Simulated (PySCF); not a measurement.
# One shape, several levels: C2H7InO2 (SMILES C[O][InH][CH2]O)

We compute a comparison of 6 runs (HF/STO-3G, HF/3-21G, HF/def2-SVP, BLYP/3-21G, CAM-B3LYP/def2-SVPD, CCSD(T)/def2-SVP) of C2H7InO2. Input form: a Python script.

Program for the calculation: PySCF 2.14.0.

1 further run of the same task is left out (set aside as unsound or not needed).

**1. Starting point**

C2H7InO2 has 12 atoms, charge 0, and is taken as a singlet. As SMILES, `C[O][InH][CH2]O`. Geometry: a GFN2-xTB relaxation, a rough one for these elements and not checked as a minimum. This is one conformer, not always the lowest.

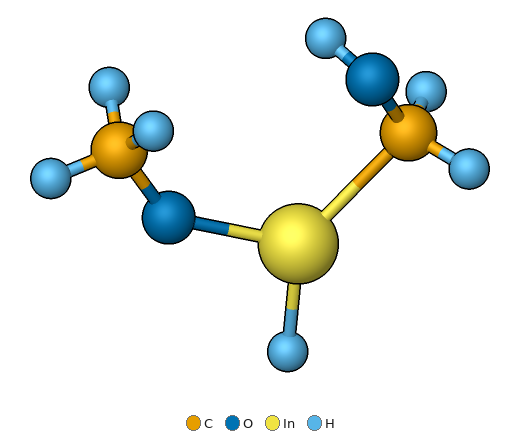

Viewed from a chosen angle; carbon amber, oxygen blue, indium yellow, hydrogen blue.

**2. Energy and forces at HF/STO-3G (run 1)**

The input, input.py:

```python
# C[O][InH][CH2]O
from pyscf import gto, scf

mol = gto.M(
    atom=[
    ('C', (-1.831250, -0.536210, 1.023950)),
    ('O', (-0.553010, -0.323210, 1.554600)),
    ('In', (1.242440, 0.208670, 0.919050)),
    ('C', (1.498570, 0.501120, -1.380850)),
    ('O', (0.236030, 0.721700, -1.928970)),
    ('H', (-2.126640, 0.253510, 0.322430)),
    ('H', (-1.895930, -1.504630, 0.510570)),
    ('H', (-2.548980, -0.541770, 1.851780)),
    ('H', (2.134510, 0.308370, 2.416870)),
    ('H', (2.093680, 1.399000, -1.535950)),
    ('H', (2.000360, -0.373510, -1.806040)),
    ('H', (-0.249780, -0.113040, -1.947430)),
],
    max_memory=1860,
    verbose=4,
    basis='sto-3g',
)

calc0 = scf.RHF(mol)
calc0.conv_tol = 1e-10
calc0.kernel()
if not calc0.converged:
    calc0 = calc0.newton().run(calc0.mo_coeff, calc0.mo_occ)

etot = calc0.e_tot
print('E = %.10f Eh' % etot)
grad = calc0.nuc_grad_method().kernel()
dip = calc0.dip_moment()
pop, q = calc0.mulliken_pop()
```

Started as:

```bash
$ OMP_NUM_THREADS=1 python input.py
```

What it wrote:

```text
PySCF version 2.14.0

[... 68 lines left out ...]
converged SCF energy = -5909.40984350481
[... 12 lines left out ...]
Dipole moment(X, Y, Z, Debye):  1.64037, -0.76120, -0.67495
[... 28 lines left out ...]
pop of  2 In 3dxy         1.99981
pop of  2 In 3dyz         1.99994
pop of  2 In 3dz^2        1.99882
pop of  2 In 3dxz         1.99926
pop of  2 In 3dx2-y2      1.99950
pop of  2 In 4dxy         1.99403
pop of  2 In 4dyz         1.99827
pop of  2 In 4dz^2        1.96178
pop of  2 In 4dxz         1.97703
pop of  2 In 4dx2-y2      1.98401
pop of  3 C 1s            1.99272
pop of  3 C 2s            1.22024
pop of  3 C 2px           0.83060
pop of  3 C 2py           0.99168
pop of  3 C 2pz           1.09956
pop of  4 O 1s            1.99756
pop of  4 O 2s            1.81448
pop of  4 O 2px           1.23551
pop of  4 O 2py           1.41663
pop of  4 O 2pz           1.85501
pop of  5 H 1s            0.96898
pop of  6 H 1s            0.97167
pop of  7 H 1s            0.95545
pop of  8 H 1s            1.18490
pop of  9 H 1s            0.95775
pop of  10 H 1s           0.97402
pop of  11 H 1s           0.82094
 ** Mulliken atomic charges  **
charge of    0C =     -0.05676
charge of    1O =     -0.45507
charge of    2In =      0.79951
charge of    3C =     -0.13479
charge of    4O =     -0.31918
charge of    5H =      0.03102
charge of    6H =      0.02833
charge of    7H =      0.04455
charge of    8H =     -0.18490
charge of    9H =      0.04225
charge of   10H =      0.02598
charge of   11H =      0.17906
```

Run time: 16 s. Hardware: 1 thread of Intel Xeon at 2.50GHz (Skylake/Cascade Lake), shared host; peak memory 0.13 GiB.

**3. Energy and gradient at HF/3-21G (run 2)**

The input, calc.py:

```python
from pyscf import gto, scf

system = gto.M(
    atom=[
    ('C', (-1.831250, -0.536210, 1.023950)),
    ('O', (-0.553010, -0.323210, 1.554600)),
    ('In', (1.242440, 0.208670, 0.919050)),
    ('C', (1.498570, 0.501120, -1.380850)),
    ('O', (0.236030, 0.721700, -1.928970)),
    ('H', (-2.126640, 0.253510, 0.322430)),
    ('H', (-1.895930, -1.504630, 0.510570)),
    ('H', (-2.548980, -0.541770, 1.851780)),
    ('H', (2.134510, 0.308370, 2.416870)),
    ('H', (2.093680, 1.399000, -1.535950)),
    ('H', (2.000360, -0.373510, -1.806040)),
    ('H', (-0.249780, -0.113040, -1.947430)),
],
    basis='3-21g',
    max_memory=1860,
    verbose=4,
)

calc0 = scf.RHF(system)
calc0.conv_tol = 1e-10
calc0.kernel()
if not calc0.converged:
    calc0 = calc0.newton().run(calc0.mo_coeff, calc0.mo_occ)

etot = calc0.e_tot
print('E(%s) = %.9f' % ('HF', etot))
grad = calc0.nuc_grad_method().kernel()
calc0.analyze()
```

Started as:

```bash
$ OMP_NUM_THREADS=1 python calc.py
```

What it wrote:

```text
PySCF version 2.14.0

[... 92 lines left out ...]
MO #1   energy= -991.699958106643  occ= 2
[... 7 lines left out ...]
MO #9   energy= -25.0876037506752  occ= 2
[... 7 lines left out ...]
MO #17  energy= -11.223436121078   occ= 2
[... 7 lines left out ...]
MO #25  energy= -1.09759124426679  occ= 2
[... 7 lines left out ...]
MO #33  energy= -0.602676489546751 occ= 2
[... 7 lines left out ...]
MO #41  energy= -0.384432259330649 occ= 2
[... 7 lines left out ...]
MO #49  energy= 0.308129554310468  occ= 0
[... 7 lines left out ...]
MO #57  energy= 0.487242341446236  occ= 0
[... 7 lines left out ...]
MO #65  energy= 1.26040392643843   occ= 0
[... 7 lines left out ...]
MO #73  energy= 1.87148321416256   occ= 0
[... 7 lines left out ...]
MO #81  energy= 3.36394845256285   occ= 0
[... 57 lines left out ...]
pop of  3 C 3px           0.00496
pop of  3 C 3py           0.00361
pop of  3 C 3pz           0.00575
pop of  4 O 1s            1.99981
pop of  4 O 2s            1.63236
pop of  4 O 3s            0.00242
pop of  4 O 2px           1.38777
pop of  4 O 2py           1.58917
pop of  4 O 2pz           1.87147
pop of  4 O 3px           0.00159
pop of  4 O 3py           0.00155
pop of  4 O 3pz           0.00257
pop of  5 H 1s            0.93374
pop of  5 H 2s            0.00874
pop of  6 H 1s            0.93747
pop of  6 H 2s            0.00834
pop of  7 H 1s            0.90846
pop of  7 H 2s            0.00960
pop of  8 H 1s            1.13694
pop of  8 H 2s            0.00175
pop of  9 H 1s            0.88767
pop of  9 H 2s            0.00997
pop of  10 H 1s           0.91807
pop of  10 H 2s           0.00877
pop of  11 H 1s           0.69738
pop of  11 H 2s           0.01097
 ** Mulliken atomic charges  **
charge of    0C =     -0.01311
charge of    1O =     -0.64888
charge of    2In =      0.79533
charge of    3C =     -0.16678
charge of    4O =     -0.48870
charge of    5H =      0.05753
charge of    6H =      0.05419
charge of    7H =      0.08193
charge of    8H =     -0.13868
charge of    9H =      0.10236
charge of   10H =      0.07317
charge of   11H =      0.29164
Dipole moment(X, Y, Z, Debye):  1.52217, -1.09734, -1.72432
```

Run time: 16 s. Hardware: 1 thread of Intel Xeon at 2.50GHz (Skylake/Cascade Lake), shared host; peak memory 0.16 GiB.

Run 3 isn't shown in full; the table further down has it.

**4. Energy and gradient at BLYP/3-21G (run 4)**

The input, start.xyz:

```xyz
12
C2H7InO2
C     -1.831250    -0.536210     1.023950
O     -0.553010    -0.323210     1.554600
In     1.242440     0.208670     0.919050
C      1.498570     0.501120    -1.380850
O      0.236030     0.721700    -1.928970
H     -2.126640     0.253510     0.322430
H     -1.895930    -1.504630     0.510570
H     -2.548980    -0.541770     1.851780
H      2.134510     0.308370     2.416870
H      2.093680     1.399000    -1.535950
H      2.000360    -0.373510    -1.806040
H     -0.249780    -0.113040    -1.947430
```

The input, job.py:

```python
import pyscf.grad
from pyscf import gto, dft

system = gto.M(
    atom='start.xyz',
    max_memory=1860,
    verbose=4,
    basis='3-21g',
)

ks = dft.RKS(system, xc='blyp')
ks.grids.level = 5
ks.conv_tol = 1e-10
ks.kernel()
if not ks.converged:
    ks = ks.newton().run(ks.mo_coeff, ks.mo_occ)

e_final = ks.e_tot
print('E(%s) = %.9f' % ('BLYP', e_final))
grad = ks.Gradients().kernel()
ks.analyze()
```

Started as:

```bash
$ OMP_NUM_THREADS=1 python job.py
```

What it wrote:

```text
PySCF version 2.14.0

[... 113 lines left out ...]
MO #1   energy= -978.828369107476  occ= 2
[... 7 lines left out ...]
MO #9   energy= -23.0187857893889  occ= 2
[... 7 lines left out ...]
MO #17  energy= -9.90545436522032  occ= 2
[... 7 lines left out ...]
MO #25  energy= -0.711126491266029 occ= 2
[... 7 lines left out ...]
MO #33  energy= -0.394049319783788 occ= 2
[... 7 lines left out ...]
MO #41  energy= -0.189721422459402 occ= 2
[... 7 lines left out ...]
MO #49  energy= 0.128947540810737  occ= 0
[... 7 lines left out ...]
MO #57  energy= 0.272120913273306  occ= 0
[... 7 lines left out ...]
MO #65  energy= 0.91505611088788   occ= 0
[... 7 lines left out ...]
MO #73  energy= 1.48376962331095   occ= 0
[... 7 lines left out ...]
MO #81  energy= 2.89081605424746   occ= 0
[... 57 lines left out ...]
pop of  3 C 3px           0.00707
pop of  3 C 3py           0.00698
pop of  3 C 3pz           0.00390
pop of  4 O 1s            1.99964
pop of  4 O 2s            1.64329
pop of  4 O 3s            0.00306
pop of  4 O 2px           1.37474
pop of  4 O 2py           1.56307
pop of  4 O 2pz           1.81013
pop of  4 O 3px           0.00349
pop of  4 O 3py           0.00143
pop of  4 O 3pz           0.00115
pop of  5 H 1s            0.91643
pop of  5 H 2s            0.00995
pop of  6 H 1s            0.91761
pop of  6 H 2s            0.00944
pop of  7 H 1s            0.89562
pop of  7 H 2s            0.01026
pop of  8 H 1s            1.09061
pop of  8 H 2s            0.00218
pop of  9 H 1s            0.87741
pop of  9 H 2s            0.01074
pop of  10 H 1s           0.90807
pop of  10 H 2s           0.00972
pop of  11 H 1s           0.70551
pop of  11 H 2s           0.01085
 ** Mulliken atomic charges  **
charge of    0C =     -0.07961
charge of    1O =     -0.43713
charge of    2In =      0.44792
charge of    3C =     -0.15678
charge of    4O =     -0.40001
charge of    5H =      0.07362
charge of    6H =      0.07295
charge of    7H =      0.09413
charge of    8H =     -0.09279
charge of    9H =      0.11185
charge of   10H =      0.08221
charge of   11H =      0.28364
Dipole moment(X, Y, Z, Debye):  0.06161, -1.07850, -2.13124
```

Run time: 84 s. Hardware: 1 thread of Intel Xeon at 2.50GHz (Skylake/Cascade Lake), shared host; peak memory 0.8 GiB.

Run 5 isn't shown in full; the table further down has it.

**5. A single-point energy at CCSD(T)/def2-SVP (core potential) (run 6)**

The input, run.py:

```python
from pyscf import gto, cc

mol = gto.M(
    atom=[
    ('C', (-1.831250, -0.536210, 1.023950)),
    ('O', (-0.553010, -0.323210, 1.554600)),
    ('In', (1.242440, 0.208670, 0.919050)),
    ('C', (1.498570, 0.501120, -1.380850)),
    ('O', (0.236030, 0.721700, -1.928970)),
    ('H', (-2.126640, 0.253510, 0.322430)),
    ('H', (-1.895930, -1.504630, 0.510570)),
    ('H', (-2.548980, -0.541770, 1.851780)),
    ('H', (2.134510, 0.308370, 2.416870)),
    ('H', (2.093680, 1.399000, -1.535950)),
    ('H', (2.000360, -0.373510, -1.806040)),
    ('H', (-0.249780, -0.113040, -1.947430)),
],
    max_memory=1860,
    verbose=4,
    basis='def2-svp',
    ecp={'In': 'def2-svp'},
    spin=0,
)

hf = mol.RHF()
hf.conv_tol = 1e-10
hf.kernel()
if not hf.converged:
    hf = hf.newton().run(hf.mo_coeff, hf.mo_occ)

mycc = cc.CCSD(hf, frozen=8)
mycc.kernel()
e_t = mycc.ccsd_t()
e_tot = mycc.e_tot + e_t
print('E = %.10f Eh' % e_tot)
hf.analyze()
```

Started as:

```bash
$ OMP_NUM_THREADS=1 python run.py
```

What it wrote:

```text
PySCF version 2.14.0

[... 106 lines left out ...]
Nuclear Repulsion Energy =             262.660127251981180
[... 12 lines left out ...]
MO #7   energy= -3.63564269730767  occ= 2
[... 10 lines left out ...]
MO #18  energy= -0.69825151003289  occ= 2
[... 10 lines left out ...]
MO #29  energy= 0.048161508305661  occ= 0
[... 10 lines left out ...]
MO #40  energy= 0.336684616189626  occ= 0
[... 10 lines left out ...]
MO #51  energy= 0.710878252947694  occ= 0
[... 10 lines left out ...]
MO #62  energy= 1.01542413942426   occ= 0
[... 10 lines left out ...]
MO #73  energy= 1.61917123602163   occ= 0
[... 10 lines left out ...]
MO #84  energy= 2.05175818366655   occ= 0
[... 10 lines left out ...]
MO #95  energy= 2.56556028000775   occ= 0
[... 10 lines left out ...]
MO #106 energy= 3.29260726238434   occ= 0
[... 10 lines left out ...]
MO #117 energy= 61.6908401753817   occ= 0
[... 93 lines left out ...]
pop of  6 H 2pz           0.00039
pop of  7 H 1s            0.91842
pop of  7 H 2s            0.00871
pop of  7 H 2px           0.00073
pop of  7 H 2py           0.00007
pop of  7 H 2pz           0.00150
pop of  8 H 1s            1.51583
pop of  8 H 2s            0.02064
pop of  8 H 2px           0.01462
pop of  8 H 2py           0.00709
pop of  8 H 2pz           0.01892
pop of  9 H 1s            0.89178
pop of  9 H 2s            0.01177
pop of  9 H 2px           0.00117
pop of  9 H 2py           0.00180
pop of  9 H 2pz           0.00075
pop of  10 H 1s           0.91465
pop of  10 H 2s           0.01056
pop of  10 H 2px          0.00118
pop of  10 H 2py          0.00161
pop of  10 H 2pz          0.00104
pop of  11 H 1s           0.66449
pop of  11 H 2s           0.01592
pop of  11 H 2px          0.00176
pop of  11 H 2py          0.00195
pop of  11 H 2pz          0.00181
 ** Mulliken atomic charges  **
charge of    0C =      0.02650
charge of    1O =     -1.04088
charge of    2In =      1.95564
charge of    3C =     -0.48102
charge of    4O =     -0.53534
charge of    5H =      0.05340
charge of    6H =      0.05046
charge of    7H =      0.07057
charge of    8H =     -0.57710
charge of    9H =      0.09274
charge of   10H =      0.07095
charge of   11H =      0.31407
Dipole moment(X, Y, Z, Debye):  1.61669, -0.85471, -1.83651
```

Wall time 5.6 min (1 thread of Intel Xeon at 2.50GHz (Skylake/Cascade Lake), shared host); peak memory 1.4 GiB.

**6. The series**

```
run                                 level  core potential  integration grid   energy (Eh)  dipole moment (D) of the reference  HOMO energy (eV)  LUMO energy (eV)  wall time
  1                             HF/STO-3G               –                 –  -5909.409844                                1.93             -6.35              6.12       16 s
  2                              HF/3-21G               –                 –  -5942.955210                                2.55             -8.95              1.41       16 s
  3          HF/def2-SVP (core potential)        def2-svp                 –   -418.507550                                2.59             -9.27              1.31       55 s
  4                            BLYP/3-21G               –                 5  -5946.703636                                2.39             -4.27             -1.49       84 s
  5  CAM-B3LYP/def2-SVPD (core potential)        def2-svp                 5   -420.680402                                2.32             -7.82             -0.46     10 min
  6     CCSD(T)/def2-SVP (core potential)        def2-svp                 –   -419.326958                                2.59             -9.27              1.31    5.6 min
```

**7. Outcome**

| quantity | value |
| --- | --- |
| run 6: total energy | -419.32696 Eh |
| run 6: dipole moment (Hartree–Fock density) | 2.59 D |
| run 6: HOMO energy (Hartree–Fock orbitals) | -9.27 eV |
| run 6: LUMO energy (Hartree–Fock orbitals) | 1.31 eV |
| run 6: HOMO–LUMO gap (Hartree–Fock orbitals) | 10.58 eV |
| run 6: correlation energy (8 core orbitals frozen) | -819.4 mEh |
| run 6: (T) correction | -21.88 mEh |
| run 6: T1 diagnostic | 0.015 |

What this shows: Over runs 1, 2, 3, 4, 5 the dipole moment (its size) runs from 1.93 D (HF/STO-3G) to 2.59 D (HF/def2-SVP). The two ends differ in basis and core potential. Over runs 1, 2, 3, 4, 5 the HOMO–LUMO gap runs from 2.78 eV (BLYP/3-21G) to 12.47 eV (HF/STO-3G). The two ends differ in method and basis. Totals of different functionals can't be ranked against each other. Some runs of one species differ in core potentials or relativity; totals across that change don't compare. In run 1 the basis is minimal, so the values are rough. In runs 1, 2, 4 relativity is left out where basis or elements ask for it. All runs together took 19 min, the longest 10 min.
